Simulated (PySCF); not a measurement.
**C7H6 (SMILES C#CC1(C#C)CC1) at 3 levels**

Wanted: a comparison of 3 runs (PBE0/6-31G*, SVWN5/6-31G*, TPSS/6-31G*) of C7H6. Input form: a Python script.

Program for the calculation: PySCF 2.14.0.

### 1 The molecule

C7H6 has 13 atoms, charge 0, and is taken as a singlet. SMILES: `C#CC1(C#C)CC1`. Geometry: relaxed at GFN2-xTB.

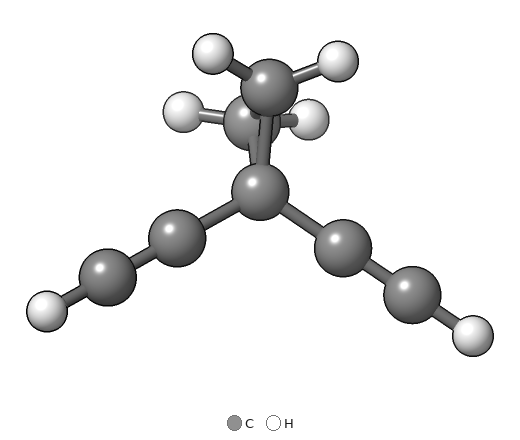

The structure, seen from a chosen angle (carbon grey, hydrogen white).

### 2 A single-point energy at PBE0/6-31G(d) (spherical functions) (run 1)

File run.py:

```python
from pyscf import gto, dft

mol = gto.M(
    atom='''
C     -2.326820    -4.248085     1.331350
C     -1.306519    -2.319752     0.727601
C     -0.083148    -0.006765     0.021807
C     -1.689056     2.173185     0.148703
C     -3.022485     3.998887     0.252089
C      1.921511    -0.096452    -2.021950
C      2.691121     0.312769     0.659647
H     -3.220244    -5.939485     1.848228
H     -4.189542     5.597350     0.345385
H      2.009138     1.482226    -3.312501
H      2.302027    -1.909134    -2.878317
H      3.601950    -1.218250     1.655117
H      3.312047     2.173525     1.222842
''',
    max_memory=1860,
    basis='6-31g*',
    unit='bohr',
    verbose=3,
)

ks = dft.RKS(mol, xc='pbe0')
ks.conv_tol = 1e-10
ks.grids.level = 5
ks.kernel()
if not ks.converged:
    ks = ks.newton().run(ks.mo_coeff, ks.mo_occ)

etot = ks.e_tot
print('E(%s) = %.9f' % ('PBE0', etot))
```

Run with:

```
$ OMP_NUM_THREADS=1 python run.py
```

Log:

```text
converged SCF energy = -269.834058429822
E(PBE0) = -269.834058430
```

Run time: 56 s. Hardware: 1 thread of Intel Xeon at 2.70GHz, shared host; peak memory 0.6 GiB.

### 3 The energy at SVWN5/6-31G(d) (spherical functions) (run 2)

File run.py:

```python
from pyscf import gto, dft

mol = gto.Mole()
mol.atom = '''
C     -1.231300    -2.247990     0.704520
C     -0.691380    -1.227560     0.385030
C     -0.044000    -0.003580     0.011540
C     -0.893810     1.150000     0.078690
C     -1.599430     2.116120     0.133400
C      1.016820    -0.051040    -1.069970
C      1.424080     0.165510     0.349070
H     -1.704080    -3.143040     0.978040
H     -2.217010     2.961990     0.182770
H      1.063190     0.784360    -1.752900
H      1.218180    -1.010270    -1.523140
H      1.906070    -0.644670     0.875850
H      1.752660     1.150180     0.647100
'''
mol.basis = '6-31g*'
mol.verbose = 3
mol.max_memory = 1860
mol.build()

mf = dft.RKS(mol)
mf.xc = 'svwn'
mf.grids.level = 5
mf.conv_tol = 1e-10
mf.kernel()
if not mf.converged:
    mf = mf.newton().run(mf.mo_coeff, mf.mo_occ)

e_tot = mf.e_tot
print('Final energy', e_tot)
```

Run with:

```
$ OMP_NUM_THREADS=1 python run.py
```

Log:

```text
converged SCF energy = -267.63748131159
Final energy -267.6374813115904
```

Wall time 27 s (1 thread of Intel Xeon at 2.70GHz, shared host); peak memory 0.41 GiB.

### 4 The energy at TPSS/6-31G(d) (spherical functions) (run 3)

File mol.xyz:

```xyz
13

C     -1.231300    -2.247990     0.704520
C     -0.691380    -1.227560     0.385030
C     -0.044000    -0.003580     0.011540
C     -0.893810     1.150000     0.078690
C     -1.599430     2.116120     0.133400
C      1.016820    -0.051040    -1.069970
C      1.424080     0.165510     0.349070
H     -1.704080    -3.143040     0.978040
H     -2.217010     2.961990     0.182770
H      1.063190     0.784360    -1.752900
H      1.218180    -1.010270    -1.523140
H      1.906070    -0.644670     0.875850
H      1.752660     1.150180     0.647100
```

File calc.py:

```python
# C#CC1(C#C)CC1
from pyscf import gto, dft

mol = gto.M(
    atom='mol.xyz',
    max_memory=1860,
    verbose=3,
    basis='6-31g*',
    charge=0,
    spin=0,
)

mf = dft.RKS(mol, xc='tpss')
mf.conv_tol = 1e-10
mf.grids.level = 5
mf.kernel()
if not mf.converged:
    mf = mf.newton().run(mf.mo_coeff, mf.mo_occ)

etot = mf.e_tot
print('E(%s) = %.9f' % ('TPSS', etot))
```

Run with:

```
$ OMP_NUM_THREADS=1 python calc.py
```

Log:

```text
converged SCF energy = -270.216578423483
E(TPSS) = -270.216578423
```

It took 73 s on 1 thread of Intel Xeon at 2.70GHz, shared host; peak memory 0.65 GiB.

### 5 Overview of the runs

| run | level | energy (Eh) | dipole moment (D) | HOMO energy (eV) | LUMO energy (eV) | wall time |
| --- | --- | --- | --- | --- | --- | --- |
| 1 | PBE0/6-31G* (spherical functions) | -269.834058 | 1.05 | -6.83 | 1.01 | 56 s |
| 2 | SVWN5/6-31G* (spherical functions) | -267.637481 | 1.05 | -5.77 | -0.22 | 27 s |
| 3 | TPSS/6-31G* (spherical functions) | -270.216578 | 1.07 | -5.65 | 0.20 | 73 s |

### 6 Outcome

```
            quantity          value
 run 3: total energy  -270.21658 Eh
run 3: dipole moment         1.07 D
  run 3: HOMO energy       -5.65 eV
  run 3: LUMO energy        0.20 eV
run 3: HOMO–LUMO gap        5.85 eV
```

What this shows: The dipole moment (its size) runs from 1.05 D (PBE0/6-31G*) to 1.07 D (TPSS/6-31G*). The HOMO–LUMO gap runs from 5.55 eV (SVWN5/6-31G*) to 7.84 eV (PBE0/6-31G*). Totals of different functionals can't be ranked against each other. All runs together took 2.6 min, the longest 73 s.
